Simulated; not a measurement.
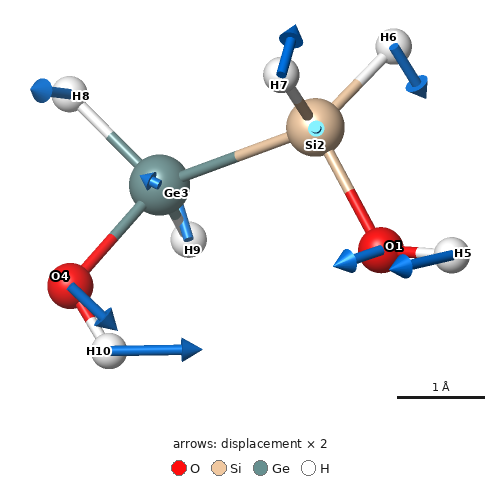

This is a relaxation of GeSiH₆O₂. The starting structure is drawn; blue arrows show the displacements, 2 times their true length. The two geometries are superimposed by the best rigid fit.

The picture is a ball-and-stick view, seen at a tilt.

The start comes from GFN2-xTB.

Method: RKS PBE0-D4/def2-TZVP. Set-up: force threshold 0.005 eV/Å; at most 150 steps.

Question: Atoms of which element are displaced furthest, and by how much?

Answer: Hydrogen: up to 0.54 Å, against 0.39 Å for oxygen.

Question: What did the optimiser do to the structure, and how much energy did it gain?

Answer: The largest move after the best rigid fit is that of H10, 0.54 Å. Largest moves by element: H 0.54 Å, O 0.39 Å, Ge 0.13 Å, Si 0.09 Å. Near-neighbour distances that change, for instance: Si2–Ge3 2.335 → 2.389 Å, Ge3–O4 1.757 → 1.790 Å, O1–Si2 1.627 → 1.659 Å, Ge3–H8 1.509 → 1.537 Å. Bond angles that change, for instance: Si2–Ge3–O4 111.8° → 104.8°, O4–Ge3–H8 99.1° → 105.7°, Ge3–O4–H10 115.9° → 110.2°. Among other motions, groups turn about Si2–Ge3 by about 30°, Ge3–O4 by about 20°. The energy falls by 3.46 kcal/mol in 22 geometry steps. Largest force component: 0.74 eV/Å at the start, 0.0029 eV/Å at the end. Cost: 74 s on 4 threads of Arm Neoverse V1 (shared host).
